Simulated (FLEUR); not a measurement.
# 1 ML Co on Au(111), 3 substrate layers: anisotropy by force theorems, part 2 of 2

One state of 1 ML Co on Au(111), 3 substrate layers is converged without symmetry. Force theorems then give its anisotropy.

FLEUR MaX-R8.1; PBE; all-electron FLAPW film, Dirac cores, scalar-relativistic bands.

So far. Step 2 (Self-consistent state): After 67 cycles the largest moment stands at 1.95 μB.

### 5. Spin–orbit coupling, moments along z

Level of this step: PBE; all-electron FLAPW film, Dirac cores, scalar-relativistic bands with spin-orbit coupling (FLEUR).

Spin–orbit coupling ties the spins to the lattice and lets orbital moments form.

A new self-consistent run of the start ferro +, with the moments along z. The k list default-1 (kpts.xml, not shown) is a Γ-centred 26×26×1 mesh.

inp.xml

```
<?xml version="1.0" encoding="UTF-8" standalone="no"?>
<fleurInput fleurInputVersion="0.39">
   <comment>
      CoAu3
   </comment>
   <calculationSetup>
      <cutoffs Kmax="3.6" Gmax="10.8" GmaxXC="10.8" numbands="148"/>
      <scfLoop itmax="150" minDistance="0.00002" maxIterBroyd="15" imix="Anderson" alpha="0.03" precondParam="0.0" spinf="2.0" sdNocoIR="T"/>
      <coreElectrons ctail="T" frcor="F" kcrel="0" coretail_lmax="0"/>
      <xcFunctional name="pbe" relativisticCorrections="F"/>
      <magnetism jspins="2"/>
      <soc l_soc="T" theta="0.0" phi="0.0" spav="F"/>
      <expertModes spex="0" secvar="F"/>
      <geometryOptimization l_f="F" forcealpha="1.0" forcemix="BFGS" epsdisp="0.00001" epsforce="0.00001"/>
      <ldaU l_linMix="F" mixParam="0.05" spinf="1.0"/>
   </calculationSetup>
   <cell>
      <bzIntegration valenceElectrons="68.0" mode="hist" fermiSmearingEnergy="0.00183747">
         <kPointListSelection listName="default-1"/>
         <xi:include xmlns:xi="http://www.w3.org/2001/XInclude" href="kpts.xml"> </xi:include>
      </bzIntegration>
      <xi:include xmlns:xi="http://www.w3.org/2001/XInclude" href="sym.xml"> </xi:include>
      <filmLattice scale="1.0" dVac="18.54" dTilda="21.04">
         <bravaisMatrixFilm>
            <row-1>    5.4494027270181657     0.0000001156701361</row-1>
            <row-2>   -2.7247014636929130     4.7193211392160981</row-2>
         </bravaisMatrixFilm>
         <vacuumEnergyParameters vacuum="1" spinUp="-.25" spinDown="-.25"/>
         <vacuumEnergyParameters vacuum="2" spinUp="-.25" spinDown="-.25"/>
      </filmLattice>
   </cell>
   <atomSpecies>
      <species name="Gold (Au)" element="Au" atomicNumber="79">
         <mtSphere radius="2.42" gridPoints="801" logIncrement="0.017"/>
         <atomicCutoffs lmax="10" lnonsphr="8"/>
         <electronConfig flipSpins="F">
            <coreConfig>(1s1/2) (2s1/2) (2p1/2) (2p3/2) (3s1/2) (3p1/2) (3p3/2) (4s1/2) (3d3/2) (3d5/2) (4p1/2) (4p3/2) (5s1/2) (4d3/2) (4d5/2) (4f5/2) (4f7/2)</coreConfig>
            <valenceConfig>(5p1/2) (5p3/2) (6s1/2) (5d3/2) (5d5/2)</valenceConfig>
            <stateOccupation state="(6s1/2)" spinUp="0.500000" spinDown="0.500000"/>
         </electronConfig>
         <energyParameters s="6" p="6" d="5" f="5"/>
         <lo type="SCLO" l="1" n="5" eDeriv="0"/>
      </species>
      <species name="Cobalt (Co2.001" element="Co" atomicNumber="27">
         <mtSphere radius="2.42" gridPoints="801" logIncrement="0.015"/>
         <atomicCutoffs lmax="10" lnonsphr="8"/>
         <electronConfig flipSpins="F">
            <coreConfig>(1s1/2) (2s1/2) (2p1/2) (2p3/2)</coreConfig>
            <valenceConfig>(3s1/2) (3p1/2) (3p3/2) (4s1/2) (3d3/2) (3d5/2)</valenceConfig>
            <stateOccupation state="(3d3/2)" spinUp="1.5005" spinDown="1.2995"/>
            <stateOccupation state="(3d5/2)" spinUp="3.0" spinDown="1.2"/>
         </electronConfig>
         <energyParameters s="4" p="4" d="3" f="4"/>
         <lo type="SCLO" l="0" n="3" eDeriv="0"/>
         <lo type="SCLO" l="1" n="3" eDeriv="0"/>
      </species>
   </atomSpecies>
   <atomGroups>
      <atomGroup species="Gold (Au)">
         <filmPos label="                   1">.0000000000 .0000000000 -6.4481936802</filmPos>
         <force calculate="T" relaxXYZ="TTT"/>
      </atomGroup>
      <atomGroup species="Gold (Au)">
         <filmPos label="                   2">-1.000/3.000 1.000/3.000 -1.9986382067</filmPos>
         <force calculate="T" relaxXYZ="TTT"/>
      </atomGroup>
      <atomGroup species="Gold (Au)">
         <filmPos label="                   3">1.000/3.000 -1.000/3.000 2.4508779143</filmPos>
         <force calculate="T" relaxXYZ="TTT"/>
      </atomGroup>
      <atomGroup species="Cobalt (Co2.001">
         <filmPos label="                   4">.0000000000 .0000000000 6.4481936802</filmPos>
         <force calculate="T" relaxXYZ="TTT"/>
      </atomGroup>
   </atomGroups>
   <output dos="F" band="F" slice="F">
      <bandDOS minEnergy="-.5*Htr" maxEnergy="0.5*Htr" sigma="0.015" storeEVData="T"/>
      <plotting iplot="0" polar="F">
         <plot TwoD="T" vec1="  1.0  0.0  0.0" vec2="  0.0  1.0  0.0" vec3="  0.0  0.0  1.0" zero="  0.0  0.0 -0.5" file="plot"/>
      </plotting>
      <moessbauerParams electricFieldGradient="F" isomerShift="F" coreHyperfine="F" valenceHyperfine="F"/>
   </output>
</fleurInput>
```

crystal.txt

```
CoAu3
&input film=T cartesian=F /
2.88369973621  0.00000006121  0.00000000000
-1.44184992112  2.49735719784  0.00000000000
0.00000000000  0.00000000000  1.00000000000
1.8897261246
1.0 1.0 1.0

4
79 0.00000000000  0.00000000000  -6.44819368024
79 0.66666666667  0.33333333333  -1.99863820668
79 0.33333333333  0.66666666667  2.45087791431
27 0.00000000000  0.00000000000  6.44819368024 : 2.001

&soc 0.0000000 0.0000000 /
&kpt div1=26 div2=26 div3=1 gamma=T /
```

Started as:

```sh
OMP_NUM_THREADS=1 inpgen -f crystal.txt > inpgen.log  # inp.xml is then edited as shown
OMP_NUM_THREADS=1 mpirun -n 4 fleur_MPI > fleur.log
```

What it wrote:

```text
[banner, memory and clock lines left out]
Welcome to FLEUR        (www.flapw.de)
      MaX-Release 8.1          (www.max-centre.eu)

 ========== k-point set info ==========
 Selected k-point list: default-1
 k-point list type: mesh
 0 x 0 x 0
 Number of k points: 228

 [... set-up left out ...]
 Iteration:     1   Distance:      44.20358803 me/bohr^3
 Iteration:     2   Distance:      34.88544241 me/bohr^3
 Iteration:     3   Distance:      24.40986483 me/bohr^3
 Iteration:     4   Distance:      22.86935206 me/bohr^3
 Iteration:     5   Distance:      11.14328471 me/bohr^3
 Iteration:     6   Distance:      14.37827537 me/bohr^3
 Iteration:     7   Distance:       9.44167981 me/bohr^3
 Iteration:     8   Distance:       5.62681480 me/bohr^3
 Iteration:     9   Distance:       3.83395659 me/bohr^3
 Iteration:    10   Distance:       3.43550758 me/bohr^3
[... 43 iterations left out ...]
 Iteration:    54   Distance:       0.00041126 me/bohr^3
 Iteration:    55   Distance:       0.00025281 me/bohr^3
 Iteration:    56   Distance:       0.00024790 me/bohr^3
 Iteration:    57   Distance:       0.00006028 me/bohr^3
 Iteration:    58   Distance:       0.00005920 me/bohr^3
 Iteration:    59   Distance:       0.00005854 me/bohr^3
 Iteration:    60   Distance:       0.00006219 me/bohr^3
 Iteration:    61   Distance:       0.00006387 me/bohr^3
 Iteration:    62   Distance:       0.00002428 me/bohr^3
 Iteration:    63   Distance:       0.00001488 me/bohr^3

 ********************************************************************
 Run finished successfully
 Stop message:
   all done
 ********************************************************************

--- out.xml (last complete iteration) ---
<iteration numberForCurrentRun="   63" overallNumber="   63">
         [... left out ...]
         <bandgap value="0.0031316386" units="eV"/>
         <sumValenceSingleParticleEnergies value="-75.4919638263" units="Htr"/>
         <FermiEnergy value="-0.1788397731" units="Htr"/>
         [... left out ...]
         <magneticMomentsInMTSpheres units="muBohr">
            <globalMagMoment atomType="1" vec="0.00000   0.00000   0.00372"/>
            <globalMagMoment atomType="2" vec="0.00000   0.00000  -0.00344"/>
            <globalMagMoment atomType="3" vec="0.00000   0.00000   0.01692"/>
            <globalMagMoment atomType="4" vec="0.00000   0.00000   1.98947"/>
         </magneticMomentsInMTSpheres>
         <orbitalMomentsInMTSpheres units="muBohr">
            <globalMagMoment atomType="1" vec="0.00000   0.00000   0.00170"/>
            <globalMagMoment atomType="2" vec="0.00000   0.00000  -0.00030"/>
            <globalMagMoment atomType="3" vec="0.00000   0.00000   0.00960"/>
            <globalMagMoment atomType="4" vec="0.00000   0.00000   0.15271"/>
         </orbitalMomentsInMTSpheres>
         [... left out ...]
         <totalEnergy value="   -58537.3064438838" units="Htr">
            <sumOfEigenvalues value="   -36081.1966630772">
               <coreElectrons value="-36005.7046992509"/>
               <valenceElectrons value="-75.4919638263"/>
            </sumOfEigenvalues>
         [... left out ...]
            <freeEnergy value="-58537.3076003190"/>
            <extrapolationTo0K value="-58537.3070221014"/>
         </totalEnergy>
         <densityConvergence units="me/bohr^3">
            <chargeDensity spin="1" distance="0.0000066700"/>
            <chargeDensity spin="2" distance="0.0000130852"/>
            <overallChargeDensity distance="0.0000144947"/>
            <spinDensity distance="0.0000148770"/>
         </densityConvergence>
      </iteration>
```

Run time: 51 min. Hardware: 4 MPI ranks of Arm Neoverse V2, shared host; peak memory 1.5 GiB; 3.4 h of CPU time.

Spin moment in the muffin-tin sphere by atom:

```tsv
atom	spin moment in the muffin-tin sphere (μB)
Au1	0.00
Au2	0.00
Au3	0.02
Co4	1.99
```

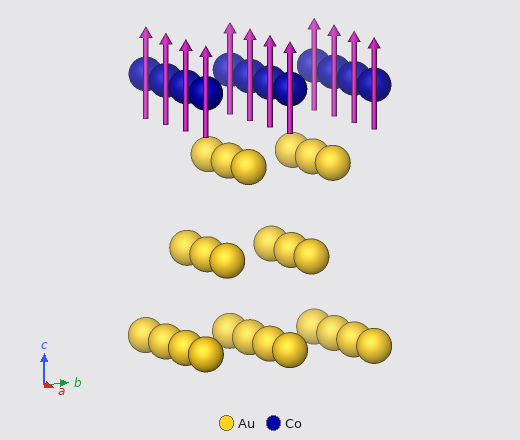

Spin moment in the muffin-tin sphere as arrows, the longest 1.99 μB. Up and down stand for the sign. Arrows give size and sign along the axis of quantisation, drawn up and down the page. 3×2×1 cells are drawn. Some periodic images of atoms are drawn too.

Read from the output:

```
free energy                                                       : -1592881.2869 eV
program's band gap on this mesh (in a metal only a level spacing) : 0.003132 eV
magnetization                                                     : 1.904 μB
final state                                                       : ferromagnetic
orbital moment along the spin                                     : 0.1527 μB
```

Orbital moment in the sphere, along the spin axis by atom:

```tsv
atom	orbital moment in the sphere, along the spin axis (μB)
Au1	0.002
Au2	0.000
Au3	0.010
Co4	0.153
```

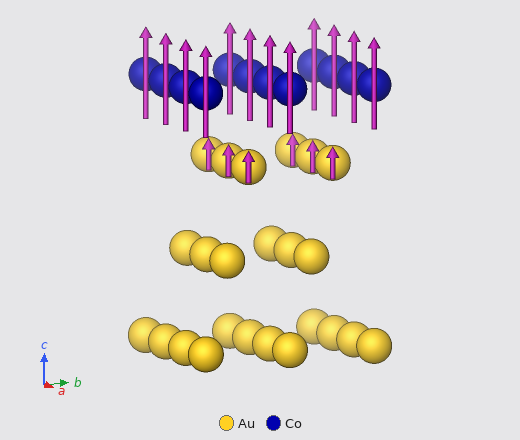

Orbital moment in the sphere, along the spin axis as arrows, the longest 0.153 μB. Up and down stand for the sign. Arrows give size and sign along the axis of quantisation, drawn up and down the page. Each arrow also spans its atom, so small moments look longer than they are. 3×2×1 cells are drawn. Some periodic images of atoms are drawn too.

### 6. Outcome

| Property | Result |
| --- | --- |
| reference state | ferromagnetic |
| largest sphere moment | 1.95 μB |
| easy direction of those tried | the plane normal to z |
| energy along x less z, force theorem | -1.02 meV a primitive cell |
| orbital moment on the atom of largest spin, along its spin (spin–orbit run) | 0.153 μB |

**Reading.** By the force theorem the moments prefer the plane normal to z, with no direction in it resolved; shape anisotropy is not in it, and in a film it favours the plane. The difference for the second direction goes from -1.1 meV (mesh 16×16×1, 132 states, 7.9 min of CPU time) to -1.0 meV (mesh 26×26×1, 132 states, 20 min), so it is not converged. The orbital moment is parallel to the spin, as Hund's third rule has it for a shell over half filled. The state was typed, and no other order was converged beside it, so it need not be the ground state. A substrate of 3 unrelaxed layers is a model; thickness and relaxation can move these numbers.

[Logs and program files are shortened in this print: banners, set-up blocks, solver, clock and traceback lines can be left out without a mark of their own.]

[Logs are printed without paths, hosts, clocks, repeated set-up lines and the standing remarks that a program may print on its own settings, such as how far it seeks lower states.]

[Hosts, paths, dates, database ids (printed as entryN), source tags and the programs' standing remarks are cut or masked in the printed files.]

[Where a cell is said to come from a database of computed structures, the database is the Materials Project.]
